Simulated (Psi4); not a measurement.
Property calculation, with input and output: C4H14AuClP2 (part 1 of 2)

System: C4H14AuClP2.
Method: PKZB/def2-TZVP, RKS, core potentials def2 (Psi4 1.11).

The geometry comes from this level: GFN2-xTB.

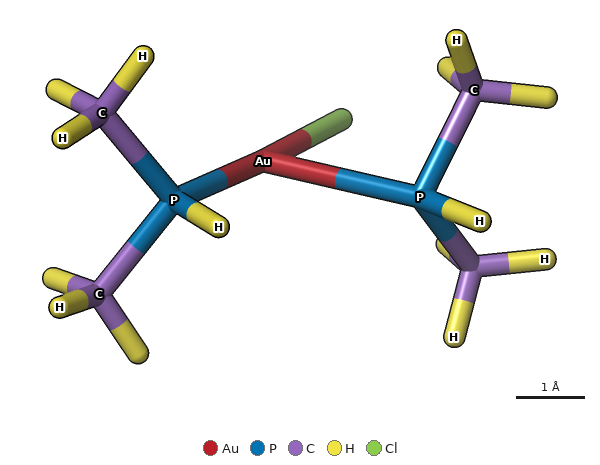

Fig. 1: The input geometry (stick view, seen at a tilt). Sticks mark near contacts.

Input file (calc.py):
```python
import psi4

psi4.set_memory(3300000000)
psi4.set_num_threads(1)
psi4.set_output_file('output.dat', False)

with open('c4h14auclp2.xyz') as f:
    atoms = ''.join(f.readlines()[2:])
mol = psi4.geometry('0 1\n' + atoms + 'no_reorient\nno_com')

options = {'basis': 'def2-TZVP', 'reference': 'rks', 'scf_type': 'direct'}
psi4.set_options(options)

e_tot, wfn = psi4.energy("PKZB", molecule=mol, return_wfn=True)
psi4.oeprop(wfn, "MAYER_INDICES", "NO_OCCUPATIONS", "MULLIKEN_CHARGES")
print('E =', round(e_tot, 9))
for k, v in sorted(psi4.core.scalar_variables().items()):
    print(f'{k:45s} {v:18.10f}')
```

File c4h14auclp2.xyz:
```
22
C4H14AuClP2
Au     0.124600     0.013160    -1.372840
P      1.851530     0.004650     0.076960
C      2.970500    -1.430900     0.021010
C      2.987360     1.427330     0.025970
H      1.513970     0.004020     1.418780
H      2.389690    -2.335410     0.198900
H      3.760780    -1.342710     0.766880
H      3.408150    -1.487360    -0.976700
H      3.424690     1.483060    -0.971820
H      2.417330     2.337690     0.208350
H      3.777120     1.326550     0.770800
P     -1.753940    -0.000710     0.776820
C     -2.744280     1.392620     0.111020
C     -2.732980    -1.395480     0.097210
H     -2.350200    -0.009460     2.049630
H     -2.372380     2.333040     0.515380
H     -3.795700     1.266420     0.366370
H     -2.625450     1.392860    -0.972340
H     -2.614420    -1.383670    -0.986130
H     -2.353280    -2.336870     0.491980
H     -3.785330    -1.280530     0.353930
Cl    -1.497770     0.021710    -2.970140
```

Machine: 1 thread of Intel Xeon (Granite Rapids), 64 GiB of memory available, shared host.

Run as:
```bash
python calc.py
```

Log:
```
Psi4 1.11 release

   => Loading Basis Set <=

    Name: DEF2-TZVP
    Role: ORBITAL
    Keyword: BASIS

    !!!  WARNING: ECP capability is in beta. Please check occupations closely.  !!!

         ---------------------------------------------------------
                                   SCF
                              RKS Reference
                        1 Threads,   3147 MiB Core
         ---------------------------------------------------------

  ==> Geometry <==

    Molecular point group: c1
    Full point group: C1

    Geometry (in Angstrom), charge = 0, multiplicity = 1:

       Center              X                  Y                   Z               Mass
    ------------   -----------------  -----------------  -----------------  -----------------
         AU           0.124600000000     0.013160000000    -1.372840000000   196.966568790000
         P            1.851530000000     0.004650000000     0.076960000000    30.973761998420
         C            2.970500000000    -1.430900000000     0.021010000000    12.000000000000
         C            2.987360000000     1.427330000000     0.025970000000    12.000000000000
         H            1.513970000000     0.004020000000     1.418780000000     1.007825032230
         H            2.389690000000    -2.335410000000     0.198900000000     1.007825032230
         H            3.760780000000    -1.342710000000     0.766880000000     1.007825032230
         H            3.408150000000    -1.487360000000    -0.976700000000     1.007825032230
         H            3.424690000000     1.483060000000    -0.971820000000     1.007825032230
         H            2.417330000000     2.337690000000     0.208350000000     1.007825032230
         H            3.777120000000     1.326550000000     0.770800000000     1.007825032230
         P           -1.753940000000    -0.000710000000     0.776820000000    30.973761998420
         C           -2.744280000000     1.392620000000     0.111020000000    12.000000000000
         C           -2.732980000000    -1.395480000000     0.097210000000    12.000000000000
         H           -2.350200000000    -0.009460000000     2.049630000000     1.007825032230
         H           -2.372380000000     2.333040000000     0.515380000000     1.007825032230
         H           -3.795700000000     1.266420000000     0.366370000000     1.007825032230
         H           -2.625450000000     1.392860000000    -0.972340000000     1.007825032230
         H           -2.614420000000    -1.383670000000    -0.986130000000     1.007825032230
         H           -2.353280000000    -2.336870000000     0.491980000000     1.007825032230
         H           -3.785330000000    -1.280530000000     0.353930000000     1.007825032230
         CL          -1.497770000000     0.021710000000    -2.970140000000    34.968852682000

  Running in c1 symmetry.

  Rotational constants: A =      0.02106  B =      0.01724  C =      0.01114 [cm^-1]
  Rotational constants: A =    631.39266  B =    516.74054  C =    334.08024 [MHz]
  Nuclear repulsion =  798.121700728961173

  Charge       = 0
  Multiplicity = 1
  Electrons    = 104
  Nalpha       = 52
  Nbeta        = 52

  ==> Algorithm <==

  SCF Algorithm Type is DIRECT.
  DIIS enabled.
  MOM disabled.
  Fractional occupation disabled.
  Guess Type is SAD.
  Energy threshold   = 1.00e-06
  Density threshold  = 1.00e-06
  Integral threshold = 1.00e-12

  ==> Primary Basis <==

  Basis Set: DEF2-TZVP
    Blend: DEF2-TZVP
    Number of shells: 153
    Number of basis functions: 359
    Number of Cartesian functions: 400
    Spherical Harmonics?: true
    Max angular momentum: 3

  Core potential: DEF2-TZVP
    Number of shells: 4
    Number of ECP primitives: 14
    Number of ECP core electrons: 60
    Max angular momentum: 3

  ==> DFT Potential <==

   => LibXC <=

    Version 7.1.2

   => Composite Functional: PKZB <=

    PKZB Meta-GGA XC Functional

    Deriv               =              1
    GGA                 =           TRUE
    Meta                =           TRUE

    Exchange Hybrid     =          FALSE
    MP2 Hybrid          =          FALSE

   => Exchange Functionals <=

    1.0000   XC_MGGA_X_PKZB

   => Correlation Functionals <=

    1.0000   XC_MGGA_C_PKZB

   => LibXC Density Thresholds  <==

    XC_MGGA_C_PKZB:  1.00E-13
    XC_MGGA_X_PKZB:  1.00E-15

   => Molecular Quadrature <=

    Radial Scheme          =       TREUTLER
    Pruning Scheme         =           NONE
    Nuclear Scheme         =       TREUTLER

    Blocking Scheme        =         OCTREE
    BS radius alpha        =              1
    Pruning alpha          =              1
    Radial Points          =             75
    Spherical Points       =            302
    Total Points           =         465908
    Total Blocks           =           3420
    Max Points             =            256
    Max Functions          =            298
    Weights Tolerance      =       1.00E-15

   => Loading Basis Set <=

    Name: (DEF2-TZVP AUX)
    Role: JKFIT
    Keyword: DF_BASIS_SCF

  Starting with a DF guess...

  ==> Integral Setup <==

  DFHelper Memory: AOs need 0.988 GiB; user supplied 0.988 GiB.
  SCF_SUBTYPE=INCORE selected. In-core MEM_DF algorithm will be used.
  Using in-core AOs.

  ==> MemDFJK: Density-Fitted J/K Matrices <==

    J tasked:                   Yes
    K tasked:                    No
    wK tasked:                   No
    Memory [MiB]:              1011
    Algorithm:                 Core
    Schwarz Cutoff:           1E-12
    Mask sparsity (%):      17.3524
    Fitting Condition:        1E-10

   => Auxiliary Basis Set <=

  Basis Set: (DEF2-TZVP AUX)
    Blend: DEF2-UNIVERSAL-JKFIT
    Number of shells: 349
    Number of basis functions: 1183
    Number of Cartesian functions: 1466
    Spherical Harmonics?: true
    Max angular momentum: 6

  Cached 20.0% of DFT collocation blocks in 1.272 [GiB].

  Minimum eigenvalue in the overlap matrix is 8.1370592800E-04.
  Reciprocal condition number of the overlap matrix is 1.0016979017E-04.
    Using symmetric orthogonalization.

  ==> Pre-Iterations <==

  SCF Guess: Superposition of Atomic Densities via on-the-fly atomic UHF (no occupation information).

   -------------------------
    Irrep   Nso     Nmo
   -------------------------
     A        359     359
   -------------------------
    Total     359     359
   -------------------------

  ==> Iterations <==

                           Total Energy        Delta E     RMS |[F,P]|

   @DF-RKS iter SAD: -1436.97431062017017   -1.43697e+03   0.00000e+00
   @DF-RKS iter   1: -1436.89226925081675    8.20414e-02   4.13148e-03 ADIIS/DIIS
   @DF-RKS iter   2: -1435.48108065275801    1.41119e+00   5.57178e-03 ADIIS/DIIS
   @DF-RKS iter   3: -1437.86901614376097   -2.38794e+00   1.02842e-03 ADIIS/DIIS
   @DF-RKS iter   4: -1437.91384649741440   -4.48304e-02   6.16414e-04 ADIIS/DIIS
   @DF-RKS iter   5: -1437.93071198283110   -1.68655e-02   2.50488e-04 ADIIS/DIIS
   @DF-RKS iter   6: -1437.93428999875027   -3.57802e-03   5.76059e-05 DIIS
   @DF-RKS iter   7: -1437.93449007698405   -2.00078e-04   2.25328e-05 DIIS
   @DF-RKS iter   8: -1437.93452166973861   -3.15928e-05   6.99903e-06 DIIS
   @DF-RKS iter   9: -1437.93452472204581   -3.05231e-06   2.36458e-06 DIIS
   @DF-RKS iter  10: -1437.93452511074543   -3.88700e-07   4.34114e-07 DIIS

  DF guess converged.

  ==> DirectJK: Integral-Direct J/K Matrices <==

    J tasked:                  Yes
    K tasked:                   No
    wK tasked:                  No
    Integrals threads:           1
    Screening Type:           CSAM
    Screening Cutoff:        1E-12
    Incremental Fock:           No

   @RKS iter  11: -1437.93429627114529   -1.43793e+03   4.14376e-06 DIIS
   @RKS iter  12: -1437.93429703479501   -7.63650e-07   3.32828e-07 DIIS
  Energy and wave function converged.

  ==> Post-Iterations <==

   Electrons on quadrature grid:
      Ntotal   =  103.9999727327 ; deviation = -2.727e-05

    Orbital Energies [Eh]
    ---------------------

    Doubly Occupied:

       1A   -100.568190     2A    -76.329350     3A    -76.258447
       4A     -9.926647     5A     -9.926629     6A     -9.879757
       7A     -9.879688     8A     -9.125358     9A     -6.915467
      10A     -6.910012    11A     -6.909685    12A     -6.371207
      13A     -6.302395    14A     -4.558003    15A     -4.557893
      16A     -4.554794    17A     -4.489774    18A     -4.489268
      19A     -4.484510    20A     -4.019558    21A     -2.242998
      22A     -2.221536    23A     -2.220369    24A     -0.726876
      25A     -0.680787    26A     -0.672580    27A     -0.667502
      28A     -0.618434    29A     -0.552314    30A     -0.491881
      31A     -0.433534    32A     -0.419079    33A     -0.397423
      34A     -0.388968    35A     -0.387552    36A     -0.373495
      37A     -0.367694    38A     -0.347976    39A     -0.347355
      40A     -0.343510    41A     -0.339987    42A     -0.297454
      43A     -0.293380    44A     -0.288241    45A     -0.286108
      46A     -0.267464    47A     -0.261346    48A     -0.257105
      49A     -0.243762    50A     -0.212349    51A     -0.211283
      52A     -0.172945

    Virtual:

      53A     -0.035968    54A     -0.030393    55A     -0.011099
      56A      0.023012    57A      0.030970    58A      0.032777
      59A      0.037925    60A      0.046248    61A      0.048993
      62A      0.061143    63A      0.070802    64A      0.071034
      65A      0.086862    66A      0.093057    67A      0.098078
      68A      0.102371    69A      0.105648    70A      0.110385
      71A      0.118970    72A      0.130134    73A      0.145570
      74A      0.149918    75A      0.170670    76A      0.172315
      77A      0.176963    78A      0.191207    79A      0.196745
      80A      0.202366    81A      0.213616    82A      0.217355
      83A      0.227433    84A      0.236420    85A      0.250267
      86A      0.250776    87A      0.271443    88A      0.281838
      89A      0.297164    90A      0.301072    91A      0.313178
      92A      0.313331    93A      0.322247    94A      0.327765
      95A      0.329361    96A      0.345357    97A      0.346605
      98A      0.361097    99A      0.365515   100A      0.366533
     101A      0.376357   102A      0.390439   103A      0.391134
     104A      0.402333   105A      0.404029   106A      0.409371
     107A      0.409737   108A      0.416563   109A      0.422734
     110A      0.428093   111A      0.436786   112A      0.438415
     113A      0.447302   114A      0.457992   115A      0.468921
     116A      0.469526   117A      0.494711   118A      0.495438
     119A      0.508963   120A      0.522668   121A      0.531337
     122A      0.551193   123A      0.561957   124A      0.562591
     125A      0.588755   126A      0.589259   127A      0.603169
     128A      0.636994   129A      0.640038   130A      0.644717
     131A      0.649938   132A      0.654492   133A      0.672252
     134A      0.689471   135A      0.694360   136A      0.714751
     137A      0.724027   138A      0.750771   139A      0.762488
     140A      0.776087   141A      0.787567   142A      0.799878
     143A      0.812289   144A      0.828294   145A      0.836894
     146A      0.870211   147A      0.882834   148A      0.891873
     149A      0.916786   150A      0.918849   151A      0.946155
     152A      0.961308   153A      0.968146   154A      0.984707
     155A      1.002420   156A      1.002738   157A      1.018858
     158A      1.053498   159A      1.082401   160A      1.125249
     161A      1.170188   162A      1.181069   163A      1.228595
     164A      1.234970   165A      1.237159   166A      1.256671
     167A      1.272014   168A      1.277762   169A      1.287836
     170A      1.315351   171A      1.345598   172A      1.351438
     173A      1.383623   174A      1.386734   175A      1.414975
     176A      1.425726   177A      1.441790   178A      1.442223
     179A      1.449977   180A      1.453791   181A      1.456594
     182A      1.462687   183A      1.473038   184A      1.476088
     185A      1.483057   186A      1.483936   187A      1.494026
     188A      1.503079   189A      1.513772   190A      1.515119
     191A      1.522992   192A      1.530991   193A      1.537603
     194A      1.542282   195A      1.546961   196A      1.568781
     197A      1.571632   198A      1.574251   199A      1.575843
     200A      1.582617   201A      1.585816   202A      1.587042
     203A      1.595431   204A      1.598700   205A      1.608366
     206A      1.640520   207A      1.643703   208A      1.675867
     209A      1.686360   210A      1.702360   211A      1.703448
     212A      1.746819   213A      1.749006   214A      1.789051
     215A      1.832129   216A      1.833162   217A      1.851386
     218A      1.858845   219A      1.877018   220A      1.889428
     221A      1.902849   222A      1.910805   223A      1.928592
     224A      1.937724   225A      1.948764   226A      1.952682
     227A      1.983306   228A      1.995052   229A      2.003880
     230A      2.012086   231A      2.034485   232A      2.042130
     233A      2.065613   234A      2.067815   235A      2.083841
     236A      2.086402   237A      2.086848   238A      2.102968
     239A      2.103515   240A      2.116247   241A      2.136648
     242A      2.139342   243A      2.192793   244A      2.202031
     245A      2.227972   246A      2.235319   247A      2.240506
     248A      2.244179   249A      2.251469   250A      2.262182
     251A      2.281644   252A      2.297925   253A      2.299499
     254A      2.301892   255A      2.309893   256A      2.319824
     257A      2.338651   258A      2.365481   259A      2.368144
     260A      2.370987   261A      2.384820   262A      2.410177
     263A      2.447172   264A      2.472788   265A      2.477178
     266A      2.503183   267A      2.518710   268A      2.522985
     269A      2.534276   270A      2.539988   271A      2.543717
     272A      2.554066   273A      2.583891   274A      2.595480
     275A      2.599186   276A      2.606880   277A      2.623616
     278A      2.633321   279A      2.657752   280A      2.683118
     281A      2.741921   282A      2.767081   283A      2.784447
     284A      2.813548   285A      2.841938   286A      2.862847
     287A      2.909248   288A      2.925905   289A      2.927887
     290A      2.991008   291A      3.024443   292A      3.028370
     293A      3.039035   294A      3.047999   295A      3.079911
     296A      3.099707   297A      3.111601   298A      3.123696
     299A      3.180518   300A      3.217497   301A      3.258971
     302A      3.267353   303A      3.293741   304A      3.298699
     305A      3.303465   306A      3.320900   307A      3.322866
     308A      3.347647   309A      3.353001   310A      3.359499
     311A      3.363771   312A      3.402421   313A      3.424352
     314A      3.446732   315A      3.453675   316A      3.491792
     317A      3.500148   318A      3.504911   319A      3.520517
     320A      3.525680   321A      3.537055   322A      3.554147
     323A      3.574359   324A      3.579411   325A      3.633736
     326A      3.709921   327A      4.145061   328A      4.165254
     329A      4.176525   330A      4.181921   331A      4.211140
     332A      4.214109   333A      4.235063   334A      4.260090
     335A      4.329629   336A      4.372200   337A      4.396433
     338A      4.423001   339A      7.349782   340A      7.426533
     341A      7.496439   342A      7.563379   343A      7.564201
     344A      7.601281   345A     10.682358   346A     10.731381
     347A     10.845405   348A     14.966076   349A     15.037462
     350A     22.060187   351A     22.089350   352A     22.119599
     353A     22.140612   354A     24.744006   355A     24.761702
     356A     26.639501   357A     30.535689   358A     44.432301
     359A    205.237797

    Final Occupation by Irrep:
              A
    DOCC [    52 ]
    NA   [    52 ]
    NB   [    52 ]
```

Timing: the Psi4 run behind this (22 atoms in its input) took 2.9 min of wall time on one thread of Intel Xeon 6975P-C (Granite Rapids). The machine was shared with other jobs, which can slow a run.
